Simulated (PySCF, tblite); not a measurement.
# C₃H₆O₃: Lewis adducts, part 3 of 4

tblite 0.8.0 and PySCF 2.14.0. Atoms count from 0. Earlier steps stand in the parts before.

### 12 Single point (C3H7O3−): wB97X-D3(BJ)/ma-def2-TZVP in dichloromethane

Geometry: PBE0-D3(BJ)/ma-def2-SVP.

Job settings and geometry (Å):

```
{"job": {"kind": "sp", "xc": "wB97X", "basis": "ma-def2-TZVP", "d3": "d3bj", "grid": 2, "solvent": "dichloromethane"}, "charge": -1, "multiplicity": 1}
C      1.774541    -0.292141     0.160323
O      1.238505     0.781210     0.854582
C     -0.054784     1.235660     0.321387
O     -0.113415     1.389285    -0.932784
O     -1.038663     0.229508     0.883840
C     -1.711934    -0.543903    -0.044084
H      2.823012    -0.426004     0.482185
H      1.232008    -1.240616     0.366047
H      1.752483    -0.119574    -0.933009
H     -1.330271    -1.590133    -0.083717
H     -1.604701    -0.106674    -1.055688
H     -2.790088    -0.599135     0.214929
H     -0.247031     2.116115     0.986720
```

Standard output:

```text
final grid: 104856 points
cycle   1  E = -344.5339548996  dE = -2.583e-03  |g| = 3.130e-02  |ddm| = 3.689e-01
cycle   2  E = -344.5341865098  dE = -2.316e-04  |g| = 2.655e-02  |ddm| = 1.054e-01
cycle   3  E = -344.5343133388  dE = -1.268e-04  |g| = 5.065e-03  |ddm| = 2.537e-02
cycle   4  E = -344.5343273985  dE = -1.406e-05  |g| = 2.838e-03  |ddm| = 2.422e-02
cycle   5  E = -344.5343297649  dE = -2.366e-06  |g| = 6.594e-04  |ddm| = 6.520e-03
cycle   6  E = -344.5343299144  dE = -1.495e-07  |g| = 3.317e-04  |ddm| = 1.390e-03
cycle   7  E = -344.5343299455  dE = -3.116e-08  |g| = 7.598e-05  |ddm| = 5.879e-04
cycle   8  E = -344.5343299493  dE = -3.803e-09  |g| = 2.147e-05  |ddm| = 3.654e-04
converged SCF energy = -344.5343299493
```

Run time: 14 s. Hardware: 1 thread of Arm Neoverse V1, shared host; peak memory 1.2 GiB.

### 13 Single point (C3H6O3): wB97X-D3(BJ)/ma-def2-TZVP in dichloromethane

Geometry: PBE0-D3(BJ)/ma-def2-SVP.

Job settings and geometry (Å):

```
{"job": {"kind": "sp", "xc": "wB97X", "basis": "ma-def2-TZVP", "d3": "d3bj", "grid": 2, "solvent": "dichloromethane"}, "charge": 0, "multiplicity": 1}
C      2.319234    -0.089238     0.068665
O      1.075516    -0.555449     0.562664
C     -0.001673     0.009968     0.034271
O     -0.000756     0.869216    -0.810319
O     -1.080005    -0.529106     0.587203
C     -2.322209    -0.024159     0.128036
H      2.445753     0.983595     0.275299
H      3.087540    -0.667946     0.593498
H      2.395737    -0.252875    -1.016073
H     -3.094413    -0.591004     0.660148
H     -2.425917    -0.166644    -0.957402
H     -2.415666     1.048017     0.354845
```

Standard output:

```text
final grid: 99480 points
cycle   1  E = -343.8558876711  dE = -6.406e-04  |g| = 1.742e-02  |ddm| = 2.226e-01
cycle   2  E = -343.8559282629  dE = -4.059e-05  |g| = 1.665e-02  |ddm| = 4.942e-02
cycle   3  E = -343.8559729532  dE = -4.469e-05  |g| = 3.148e-03  |ddm| = 1.352e-02
cycle   4  E = -343.8559764603  dE = -3.507e-06  |g| = 1.603e-03  |ddm| = 1.035e-02
cycle   5  E = -343.8559770632  dE = -6.029e-07  |g| = 4.228e-04  |ddm| = 2.536e-03
cycle   6  E = -343.8559771179  dE = -5.472e-08  |g| = 8.949e-05  |ddm| = 6.354e-04
cycle   7  E = -343.8559771224  dE = -4.477e-09  |g| = 3.654e-05  |ddm| = 2.972e-04
converged SCF energy = -343.8559771224
```

It took 11 s on 1 thread of Arm Neoverse V1, shared host; peak memory 1.2 GiB.

### 14 Geometry optimisation with GFN2-xTB

This step treats C4H9O3−, `COC(C)([O-])OC`.

Job settings and geometry (Å):

```
{"job": {"kind": "relax", "xc": "GFN2-xTB", "basis": "xTB"}, "charge": -1, "multiplicity": 1}
C      2.335500    -0.095400     0.063400
O      1.064800    -0.546800     0.539600
C      0.015800     0.002400     0.037500
O     -0.003200     0.883800    -0.830900
O     -1.083200    -0.532900     0.598500
C     -2.333200    -0.025900     0.119300
H      2.446200     0.989400     0.264300
H      3.099000    -0.658900     0.598500
H      2.404700    -0.259700    -1.017300
H     -3.103800    -0.593700     0.665500
H     -2.432800    -0.170600    -0.964300
H     -2.424100     1.041300     0.354700
C     -0.082400     1.132400     1.095200
H      0.544800     2.000100     0.742700
H     -1.130800     1.480700     1.217500
H      0.313500     0.772200     2.076700
```

Standard output:

```text
step      E/eV     max force
  0    -690.16941   10.765
  1    -693.56769    4.078
  2    -694.15664    2.239
  3    -694.45602    1.297
  4    -694.63447    1.493
  5    -694.76517    0.952
  6    -694.83887    0.641
  7    -694.89115    0.584
  8    -694.91993    0.479
  9    -694.93055    0.330
 10    -694.93589    0.179
 11    -694.94149    0.216
 12    -694.94912    0.265
 13    -694.95847    0.297
 14    -694.96788    0.270
 15    -694.97682    0.256
 16    -694.98706    0.310
 17    -694.99888    0.362
 18    -695.00995    0.262
 19    -695.01813    0.187
 20    -695.02308    0.177
 21    -695.02650    0.202
 22    -695.02981    0.153
 23    -695.03325    0.173
 24    -695.03730    0.172
 25    -695.04221    0.241
 26    -695.04765    0.254
 27    -695.05362    0.196
 28    -695.06043    0.203
 29    -695.06732    0.219
 30    -695.07348    0.251
 31    -695.07705    0.228
 32    -695.07367    0.440
 33    -695.08426    0.167
 34    -695.08677    0.156
 35    -695.09561    0.178
 36    -695.09952    0.164
 37    -695.10933    0.238
 38    -695.11858    0.230
 39    -695.12753    0.205
 40    -695.13541    0.242
 41    -695.14652    0.435
 42    -695.15007    0.327
 43    -695.15960    0.417
 44    -695.16526    0.225
 45    -695.17048    0.132
 46    -695.17639    0.165
 47    -695.18232    0.223
 48    -695.18800    0.227
 49    -695.19215    0.196
 50    -695.19539    0.161
 51    -695.19801    0.198
 52    -695.20130    0.146
 53    -695.20677    0.149
 54    -695.21042    0.215
 55    -695.21875    0.266
 56    -695.22828    0.283
 57    -695.23880    0.298
 58    -695.24602    0.562
 59    -695.26044    0.368
 60    -695.26951    0.157
 61    -695.27739    0.218
 62    -695.28454    0.279
 63    -695.28912    0.189
 64    -695.29634    0.171
 65    -695.30247    0.169
 66    -695.30570    0.189
 67    -695.30863    0.115
 68    -695.31092    0.183
 69    -695.31276    0.099
 70    -695.31473    0.134
 71    -695.31620    0.163
 72    -695.31829    0.152
 73    -695.32030    0.094
 74    -695.32144    0.117
 75    -695.32212    0.157
 76    -695.32330    0.058
 77    -695.32383    0.053
 78    -695.32441    0.043
 79    -695.32472    0.045
 80    -695.32500    0.043
 81    -695.32540    0.047
 82    -695.32593    0.051
 83    -695.32650    0.060
 84    -695.32706    0.064
 85    -695.32762    0.054
 86    -695.32826    0.057
 87    -695.32902    0.067
 88    -695.32985    0.063
 89    -695.33061    0.054
 90    -695.33105    0.052
 91    -695.33120    0.106
 92    -695.33176    0.050
 93    -695.33217    0.039
 94    -695.33276    0.042
 95    -695.33337    0.062
 96    -695.33426    0.069
 97    -695.33562    0.073
 98    -695.33760    0.085
 99    -695.33966    0.085
100    -695.34126    0.087
101    -695.34183    0.157
102    -695.34340    0.096
103    -695.34441    0.066
104    -695.34530    0.049
105    -695.34563    0.049
106    -695.34618    0.052
107    -695.34672    0.047
108    -695.34717    0.053
109    -695.34738    0.059
110    -695.34768    0.045
111    -695.34802    0.036
112    -695.34843    0.047
113    -695.34880    0.055
114    -695.34910    0.056
115    -695.34944    0.066
116    -695.34991    0.068
117    -695.35091    0.066
118    -695.35219    0.089
119    -695.35398    0.104
120    -695.35588    0.104
121    -695.35782    0.110
122    -695.35785    0.191
123    -695.36009    0.093
124    -695.36070    0.059
125    -695.36116    0.031
126    -695.36140    0.044
127    -695.36163    0.030
128    -695.36184    0.025
129    -695.36195    0.028
130    -695.36204    0.029
131    -695.36215    0.034
132    -695.36231    0.035
133    -695.36248    0.029
134    -695.36261    0.017
135    -695.36269    0.019
136    -695.36274    0.022
137    -695.36280    0.019
138    -695.36286    0.016
139    -695.36295    0.019
140    -695.36308    0.023
141    -695.36324    0.029
142    -695.36345    0.040
143    -695.36367    0.046
144    -695.36389    0.039
145    -695.36405    0.026
146    -695.36416    0.026
147    -695.36422    0.017
148    -695.36426    0.009
```

The steps of the relaxation: (not every step is listed)

| step | energy from step 0 (eV) | largest force (eV/Å) |
| --- | --- | --- |
| 0 | 0.0000 | 10.7655 |
| 1 | -3.3983 | 4.0776 |
| 2 | -3.9872 | 2.2393 |
| 3 | -4.2866 | 1.2972 |
| 4 | -4.4651 | 1.4927 |
| 5 | -4.5958 | 0.9524 |
| 6 | -4.6695 | 0.6405 |
| 7 | -4.7217 | 0.5836 |
| 8 | -4.7505 | 0.4785 |
| 21 | -4.8571 | 0.2021 |
| 34 | -4.9174 | 0.1562 |
| 47 | -5.0129 | 0.2231 |
| 60 | -5.1001 | 0.1575 |
| 73 | -5.1509 | 0.0939 |
| 86 | -5.1589 | 0.0575 |
| 99 | -5.1703 | 0.0850 |
| 112 | -5.1790 | 0.0473 |
| 125 | -5.1918 | 0.0306 |
| 138 | -5.1934 | 0.0159 |
| 143 | -5.1943 | 0.0461 |
| 144 | -5.1945 | 0.0387 |
| 145 | -5.1946 | 0.0262 |
| 146 | -5.1947 | 0.0256 |
| 147 | -5.1948 | 0.0166 |
| 148 | -5.1948 | 0.0095 |

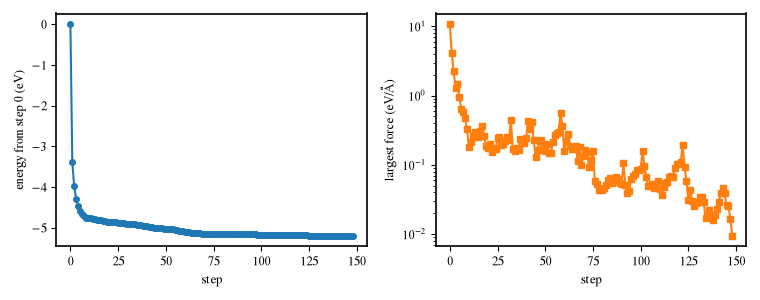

Energy and force, step by step.

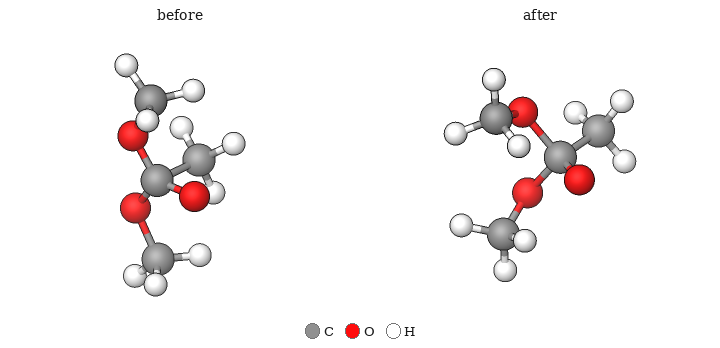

The geometry before (left) and after (right).

Close pairs (by a distance rule), those that changed most:

| bond | before (Å) | after (Å) | change (Å) |
| --- | --- | --- | --- |
| O1–C2 | 1.286 | 1.512 | +0.225 |
| C2–O4 | 1.345 | 1.511 | +0.166 |
| O4–C5 | 1.431 | 1.387 | -0.044 |
| C0–O1 | 1.430 | 1.387 | -0.043 |
| C12–H13 | 1.127 | 1.086 | -0.041 |
| C12–H15 | 1.118 | 1.085 | -0.033 |
| C12–H14 | 1.111 | 1.086 | -0.025 |
| C2–O3 | 1.237 | 1.256 | +0.018 |

The next job starts from the end point, and lists it.

### 15 Vibrational analysis with GFN2-xTB

Job settings and geometry (Å):

```
{"job": {"kind": "ir", "xc": "GFN2-xTB", "basis": "xTB"}, "charge": -1, "multiplicity": 1}
C      1.649020    -0.653652    -0.193776
O      1.152279     0.079818     0.873517
C     -0.006303     0.975704     0.499640
O      0.003875     1.372126    -0.691593
O     -1.211701     0.144676     0.873314
C     -1.747629    -0.559166    -0.195283
H      2.745578    -0.680901    -0.135035
H      1.268857    -1.689372    -0.193900
H      1.346018    -0.157522    -1.127968
H     -1.417279    -1.611983    -0.202082
H     -1.425959    -0.073878    -1.129103
H     -2.843773    -0.534616    -0.131311
C      0.024226     2.022368     1.637605
H      0.918577     2.629322     1.527071
H     -0.860112     2.648119     1.557846
H      0.034987     1.507268     2.592031
```

Standard output:

```text
mode    cm-1     km/mol
  1      48.6      0.16
  2     105.3      8.91
  3     150.9      0.02
  4     185.4      3.86
  5     217.0      0.00
  6     275.9     16.21
  7     281.8      9.36
  8     374.7      3.24
  9     384.5      4.11
 10     441.4      4.40
 11     503.6    178.18
 12     610.3     22.55
 13     661.8    250.20
 14     672.0    136.46
 15     949.0     47.83
 16    1005.8    190.82
 17    1037.1    248.85
 18    1091.6      0.12
 19    1095.9     24.39
 20    1136.0      7.66
 21    1142.8     31.26
 22    1155.9      0.71
 23    1158.9     27.62
 24    1330.2      1.92
 25    1370.4     19.37
 26    1372.7      2.62
 27    1472.8     97.02
 28    1474.9      3.33
 29    1479.3      0.84
 30    1484.0     37.53
 31    1493.6      8.33
 32    1496.8    341.33
 33    1505.3     17.96
 34    2794.0     56.60
 35    2802.0    230.09
 36    2850.9      0.62
 37    2858.1     57.92
 38    2873.5    256.56
 39    2877.5     68.59
 40    3025.8     46.85
 41    3028.6     76.26
 42    3044.0     58.65
ZPE 330.891  H(298)-E 356.787  G(298)-E 245.182 kJ/mol  S 374.32 J/(mol K)
```

Which atoms move in the most intense modes:

| cm⁻¹ | km/mol | atoms |
| --- | --- | --- |
| 504 | 178.2 | O1 35 %, O4 35 %, O3 10 % |
| 662 | 250.2 | C2 55 %, O3 20 % |
| 672 | 136.5 | O1 25 %, O4 25 %, C2 23 % |
| 1006 | 190.8 | H14 25 %, H13 24 %, C12 15 %, C2 13 % |
| 1037 | 248.8 | C2 33 %, H15 17 %, C12 15 %, H13 10 % |
| 1497 | 341.3 | C2 43 %, O3 20 % |
| 2802 | 230.1 | H7 48 %, H9 36 % |
| 2874 | 256.6 | H6 57 %, H11 25 % |

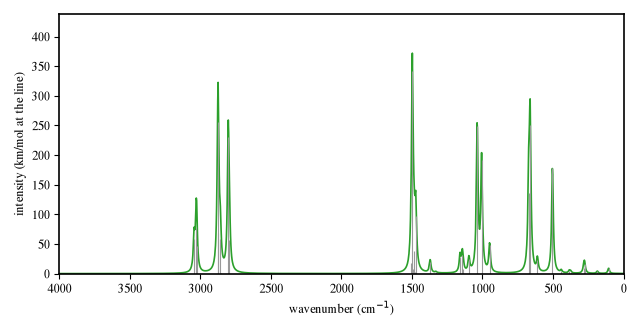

The infrared spectrum from these modes, unscaled. Lines are broadened to a width of 14 cm⁻¹ (Lorentzian).

### 16 Optimising the geometry at PBE0-D3(BJ)/ma-def2-SVP

This step treats C4H9O3−, `COC(C)([O-])OC`.

The job, as its differences from that of step 15:

```diff
@@ -1,2 +1,2 @@
-{"job": {"kind": "ir", "xc": "GFN2-xTB", "basis": "xTB"}, "charge": -1, "multiplicity": 1}
+{"job": {"xc": "PBE0", "basis": "ma-def2-SVP", "d3": "d3bj", "grid": 1, "kind": "geom"}, "charge": -1, "multiplicity": 1}
 C      1.649020    -0.653652    -0.193776
```

Standard output:

```text
step   0  E = -382.83652821  max force = 0.022425
step   1  E = -382.83827273  max force = 0.002691
step   2  E = -382.83841786  max force = 0.000917
step   3  E = -382.83781029  max force = 0.012482
step   4  E = -382.83858358  max force = 0.003118
step   5  E = -382.83866162  max force = 0.002368
step   6  E = -382.83869071  max force = 0.001769
step   7  E = -382.83872776  max force = 0.001054
step   8  E = -382.83876654  max force = 0.000860
step   9  E = -382.83880373  max force = 0.001279
step  10  E = -382.83881945  max force = 0.000687
step  11  E = -382.83882700  max force = 0.000154
optimisation converged
```

Wall time 2.3 min (1 thread of Arm Neoverse V1, shared host); peak memory 0.7 GiB.

Step by step: (the energy doesn't fall at every step)

| step | energy from step 0 (eV) | largest force component (eV/Å) |
| --- | --- | --- |
| 0 | 0.0000 | 1.1531 |
| 1 | -0.0475 | 0.1384 |
| 2 | -0.0514 | 0.0472 |
| 3 | -0.0349 | 0.6419 |
| 4 | -0.0559 | 0.1603 |
| 5 | -0.0581 | 0.1218 |
| 6 | -0.0588 | 0.0910 |
| 7 | -0.0599 | 0.0542 |
| 8 | -0.0609 | 0.0442 |
| 9 | -0.0619 | 0.0658 |
| 10 | -0.0623 | 0.0353 |
| 11 | -0.0626 | 0.0079 |

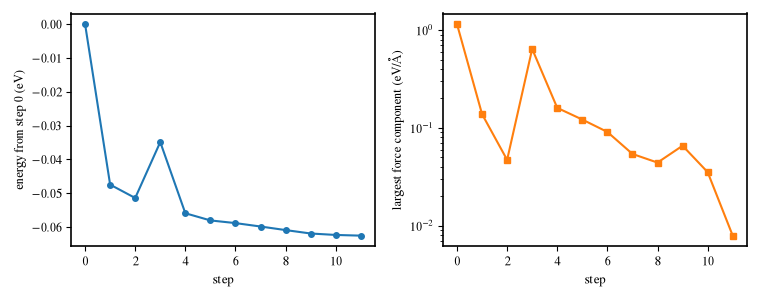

Energy and force, step by step.

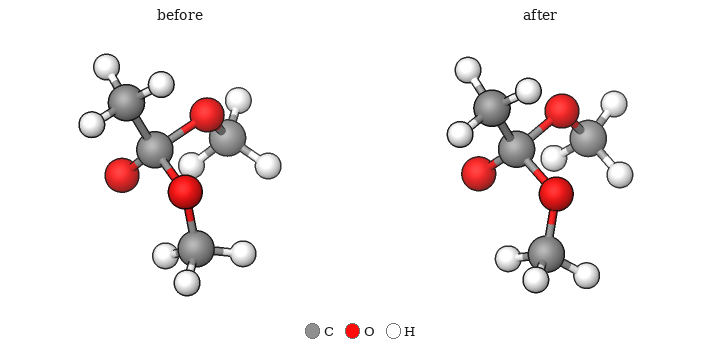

Before and after, at one scale.

Distances of close pairs at the start and the end, largest changes first:

| bond | before (Å) | after (Å) | change (Å) |
| --- | --- | --- | --- |
| O1–C2 | 1.512 | 1.472 | -0.039 |
| C2–O4 | 1.511 | 1.532 | +0.021 |
| C12–H15 | 1.085 | 1.101 | +0.016 |
| C12–H13 | 1.086 | 1.101 | +0.015 |
| C5–H11 | 1.098 | 1.112 | +0.014 |
| C12–H14 | 1.086 | 1.100 | +0.014 |
| C2–C12 | 1.546 | 1.533 | -0.014 |
| C2–O3 | 1.256 | 1.268 | +0.013 |

The end geometry stands in the next job.

| at the end point | value |
| --- | --- |
| point group (found at 0.08 Å tolerance) | C1 |
| rotational constants (GHz, main isotopes) | 3.126, 2.601, 1.957 |

(Continued in part 4 of 4.)
